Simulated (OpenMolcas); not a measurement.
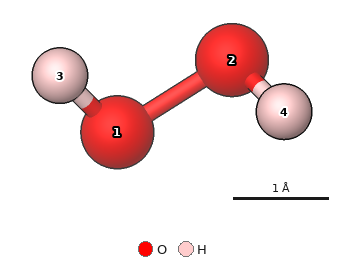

*The structure as given in the input (ball-and-stick view, seen on its broad side; atoms are numbered from 1 in the order of the input).*

H2O2: single-point calculation (part 1 of 2)

H2O2, computed with CASPT2/6-31G* (OpenMolcas 26.06).

The geometry comes from this level: PBE0-D4/def2-TZVP.

Output:
```
--- Start Module: gateway ---

                                              &GATEWAY

                       available to each process: 1.9 GB of memory, 1 thread

++    Symmetry information:
      ---------------------

                    Character Table for C1

                             E
                    a        1  x, y, xy, Rz, z, xz, Ry, yz, Rx, I
--

++    Basis set information:
      ----------------------

      Basis set label: O.6-31G**....

      Electronic valence basis set:
      ------------------
      Associated Effective Charge   8.000000 au
      Associated Actual Charge      8.000000 au
      Nuclear Model: Point charge

      Shell  nPrim  nBasis  Cartesian Spherical Contaminant
         s      10       3        X
         p       4       2        X
         d       1       1        X

      Basis set label: H.6-31G....

      Electronic valence basis set:
      ------------------
      Associated Effective Charge   1.000000 au
      Associated Actual Charge      1.000000 au
      Nuclear Model: Point charge

      Shell  nPrim  nBasis  Cartesian Spherical Contaminant
         s       4       2        X
--

++    Molecular structure info:
      -------------------------

                    ************************************************
                    **** Cartesian Coordinates / bohr, angstrom ****
                    ************************************************

     Center  Label                x              y              z                     x              y              z
        1      O1              -0.919919      -1.098120       0.057826             -0.486800      -0.581100       0.030600
        2      O2               0.091274       1.376477       0.390984              0.048300       0.728400       0.206900
        3      H3               0.352245      -2.110824       0.883258              0.186400      -1.117000       0.467400
        4      H4               0.476400       1.832656      -1.332068              0.252100       0.969800      -0.704900

                    ***************************************
                    *    InterNuclear Distances / bohr    *
                    ***************************************

               1 O1            2 O2            3 H3            4 H4
    1 O1       0.000000
    2 O2       2.693906        0.000000
    3 H3       1.823543        3.531530        0.000000
    4 H4       3.531425        1.823549        4.524834        0.000000

                    *******************************************
                    *    InterNuclear Distances / angstrom    *
                    *******************************************

               1 O1            2 O2            3 H3            4 H4
    1 O1       0.000000
    2 O2       1.425554        0.000000
    3 H3       0.964977        1.868805        0.000000
    4 H4       1.868749        0.964981        2.394439        0.000000

                    **************************************
                    *    Valence Bond Angles / degree    *
                    **************************************
                          Atom centers                 Phi
                      2 O2       1 O1       3 H3       101.09
                      1 O1       2 O2       4 H4       101.08

           ***************************************************************
           *              Valence Dihedral Angles / degree               *
           ***************************************************************
                    Atom centers                       Phi1     Phi2     Theta
           3 H3       1 O1       2 O2       4 H4        101.09   101.08   113.39
--

            Nuclear Potential Energy             37.28311876 au

--- Stop Module: gateway /rc=_RC_ALL_IS_WELL_ ---

--- Start Module: seward ---

                                              &SEWARD

                       available to each process: 1.9 GB of memory, 1 thread

               SEWARD will generate:
                  Multipole Moment integrals up to order  2
                  Kinetic Energy integrals
                  Nuclear Attraction integrals (point charge)
                  One-Electron Hamiltonian integrals
                  Velocity integrals
                  Orbital angular momentum around ( -0.3652   0.1227   0.1978 )
                  Velocity quadrupole around ( -0.3652   0.1227   0.1978 )
                  Two-Electron Repulsion integrals

                   Integrals are discarded if absolute value <: 1.00E-14
                   Integral cutoff threshold is set to       <: 1.00E-16

            Nuclear Potential Energy             37.28311876 au

      Basis set specifications :
      Symmetry species         a
      Basis functions           34

--- Stop Module: seward /rc=_RC_ALL_IS_WELL_ ---

--- Start Module: rasscf ---

                                              &RASSCF

                       available to each process: 1.9 GB of memory, 1 thread

      Header of the ONEINT file:
      --------------------------

      OrdInt status: non-squared

      Cartesian coordinates in angstrom:
      -----------------------------------------------------
      No.  Label        X            Y            Z
      -----------------------------------------------------
       1   O1        -0.48680000  -0.58110000   0.03060000
       2   O2         0.04830000   0.72840000   0.20690000
       3   H3         0.18640000  -1.11700000   0.46740000
       4   H4         0.25210000   0.96980000  -0.70490000
      -----------------------------------------------------
      Nuclear repulsion energy =   37.28311876

++    Wave function specifications:
      -----------------------------

      Number of closed shell electrons           4
      Number of electrons in active shells      14
      Max number of holes in RAS1 space          0
      Max nr of electrons in RAS3 space          0
      Number of inactive orbitals                2
      Number of active orbitals                 10
      Number of secondary orbitals              22
      Spin quantum number                      0.0
      State symmetry                             1
--

++    Orbital specifications:
      -----------------------

      Symmetry species                           1
                                                 a
      Frozen orbitals                            0
      Inactive orbitals                          2
      Active orbitals                           10
      RAS1 orbitals                              0
      RAS2 orbitals                             10
      RAS3 orbitals                              0
      Secondary orbitals                        22
      Deleted orbitals                           0
      Number of basis functions                 34
--

++    CI expansion specifications:
      ----------------------------

      Number of CSFs                          4950
      Number of spin combinations             7260
      Number of determinants                 14400
      Number of root(s) required                 1
      Root chosen for geometry opt.              1
      CI root used                               1

      highest root included in the CI            1
      max. size of the explicit Hamiltonian    200
--

++    Optimization specifications:
      ----------------------------

      RASSCF algorithm: Conventional
      Maximum number of macro iterations       200
      Maximum number of SX iterations          100
      Threshold for RASSCF energy            1.000E-08
      Threshold for max MO rotation          1.000E-01
      Threshold for max BLB element          1.000E-04
      Level shift parameter                  5.000E-01
      Make Quasi-Newton update
--

      The MO-coefficients are taken from the file:
      step2.RasOrb
      Title: RASSCF average (pseudo-natural) orbitals

      Total molecular charge    0.00

      ************************************************************************************************************************
      *                                            Wave function control section                                             *
      ************************************************************************************************************************

                                         RASSCF iterations: Energy and convergence statistics
                                         ----------------------------------------------------

          iter iter root      energy       change     param      element    value   shift minimum  type update hh:mm:ss
 Nr of preliminary CI iterations:   5
        1   1    6    1  -150.87071823    0.00E+00  -1.76E-04    2  10 1  3.97E-04*  0.00   0.00    SX    NO    0:00:00
        2   1    5    1  -150.87071829   -5.98E-08*  4.87E-05    3  13 1  3.04E-05   0.00   0.00    SX    NO    0:00:00
        3   1    4    1  -150.87071829   -2.89E-09   1.55E-05    3  13 1  6.54E-06   0.00   0.00    SX    NO    0:00:00
        4   6    6    1  -150.87072055   -2.26E-06* -1.20E-04    2  10 1 -3.29E-04*  0.00   0.00    SX    NO    0:00:00
        5   3    5    1  -150.87072059   -3.73E-08* -7.36E-05    3  13 1 -4.71E-05   0.00   1.46    QN   YES    0:00:00
        6   3    4    1  -150.87072059   -6.13E-09   3.04E-05    2  10 1  1.75E-05   0.00   1.10    QN   YES    0:00:00
      Convergence after  6 iterations
        7   1    4    1  -150.87072059   -2.83E-10   3.04E-05    2  10 1  8.79E-06   0.00   1.10    QN   YES    0:00:00

      ************************************************************************************************************************
                                                      Wave function printout:
                       occupation of active orbitals, and spin coupling of open shells (u,d: Spin up or down)
      ************************************************************************************************************************

      Note: transformation to natural orbitals
      has been made, which may change the order of the CSFs.

      printout of CI-coefficients larger than  0.05 for root  1
      energy=    -150.870721
      conf/sym  1111111111     Coeff  Weight
             1  2222222000   0.97171 0.94421
           456  2222022002  -0.15833 0.02507
           727  22ud222ud0  -0.09637 0.00929
           876  2202222200  -0.05240 0.00275

      Natural orbitals and occupation numbers for root  1
      sym 1:   1.998497   1.997346   1.975167   1.976817   1.940524   1.999198   1.998761   0.024966   0.024760   0.063965

      ************************************************************************************************************************
      *                                                    Final results                                                     *
      ************************************************************************************************************************

++    Final optimization conditions:
      ------------------------------

      Average CI energy                            -150.87072059
      RASSCF energy for state  1                   -150.87072059
      Super-CI energy                                -0.00000000
      RASSCF energy change                            0.00000000
      Max change in MO coefficients              -3.969E-05
      Max non-diagonal density matrix element     3.043E-05
      Maximum BLB matrix element                  8.793E-06
      (orbital pair   2,  10 in symmetry   1)
      Norm of electronic gradient            1.310E-05
--

      Final state energy(ies):
      ------------------------

::    RASSCF root number  1 Total energy:   -150.87072059

++    Molecular orbitals:
      -------------------

      Pseudonatural active orbitals and approximate occupation numbers

      MOLECULAR ORBITALS FOR SYMMETRY SPECIES 1: a
```

The OpenMolcas run behind this (4 atoms in its input) took 8.1 s (wall time) on one thread of Arm Neoverse V2. Command: `pymolcas step10.input > step10.log`. The host was shared with other jobs, which can slow a run.
